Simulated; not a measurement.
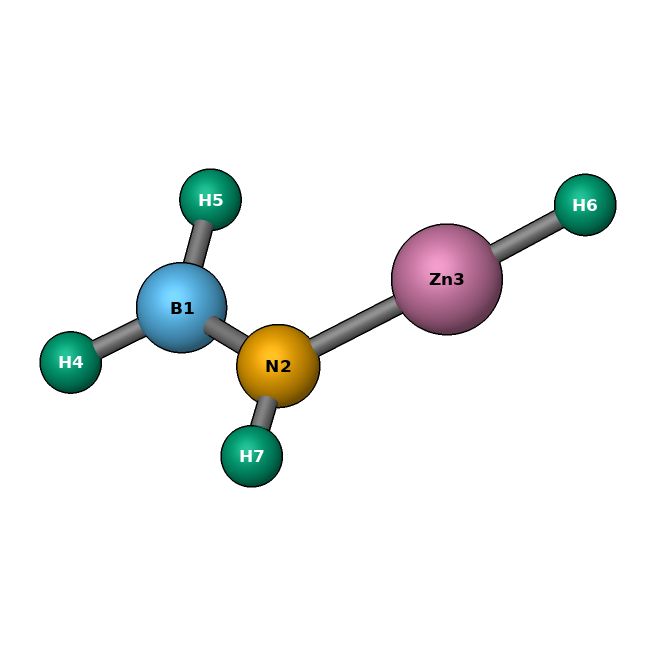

The questions are on Mulliken charges. The geometry was computed by an optimisation with PBE0-D4/def2-TZVP. No frequency run is at hand to confirm it as a minimum. Level of theory: RKS PBE0-D4/def2-TZVP.

List the Mulliken charges.

```json
{"atom": "B1", "value (e)": "−0.06"}
{"atom": "N2", "value (e)": "−0.37"}
{"atom": "Zn3", "value (e)": "0.27"}
{"atom": "H4", "value (e)": "−0.01"}
{"atom": "H5", "value (e)": "−0.03"}
{"atom": "H6", "value (e)": "−0.03"}
{"atom": "H7", "value (e)": "0.23"}
```

Mulliken values depend strongly on the basis set and can even reverse the polarity of a bond.

The PBE0-D4/def2-TZVP run behind this (7 atoms in its input) took 23 s of wall time on 2 threads of Arm Neoverse V1. The host was shared, and the program was a development build.
